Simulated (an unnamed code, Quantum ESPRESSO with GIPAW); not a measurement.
# From a model of Sr₅Al₆O₁₄ glass to its ²⁷Al spectrum

Aluminate glass of composition Sr₅Al₆O₁₄, as a cell of 25 atoms that classical molecular dynamics quenched from the melt and PBE relaxed. GIPAW shieldings (PBE, Quantum ESPRESSO) of its 6 Al atoms became shifts by a line fitted to 7 measured values of crystals (zero: Al³⁺ in water), with a scatter of 4.0 ppm, and field gradients by the unnamed code gave the quadrupolar shapes. The spectrum is drawn for fast spinning at 14.1 T, each atom's line broadened by 5 ppm.

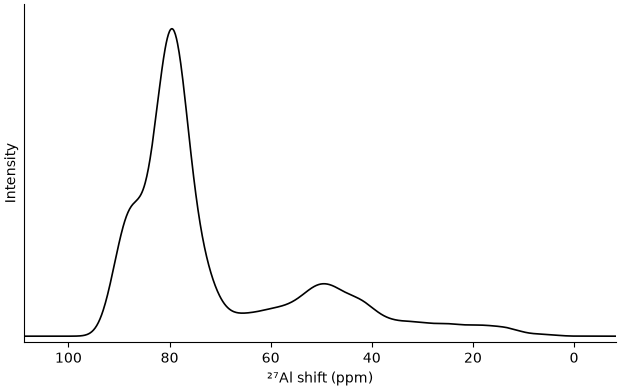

The isotropic shifts run from 92.2 to 83.4 ppm. No two atoms of a glass have quite the same surroundings, which spreads their shifts into a band. Its humps here come from there being just 6 atoms. At 14.1 T the second-order quadrupolar effect moves the lines to the right of these isotropic shifts, by 15 ppm on average, and gives them a tail; both fall with the square of the field.

Unless a measurement is named, the values are calculated.

Measured cost of this study's runs, whether or not they are used above (PBE, Sr5Al6O14, 25 atoms, k-mesh 2×2×2), on shared hosts:

| program | run | cutoff | hardware | wall time |
| --- | --- | --- | --- | --- |
| unnamed code | cell relaxation | 420 eV | 4 threads of Arm Neoverse V1 | 62 s |
| unnamed code | SCF and fields at the nuclei | 420 eV | 4 threads of Arm Neoverse V1 | 10 s |

Each time is that of one step. Some steps read the files of earlier runs, which need not all be listed here.

[This study's Quantum ESPRESSO runs used a patched development version (8.0dev).]
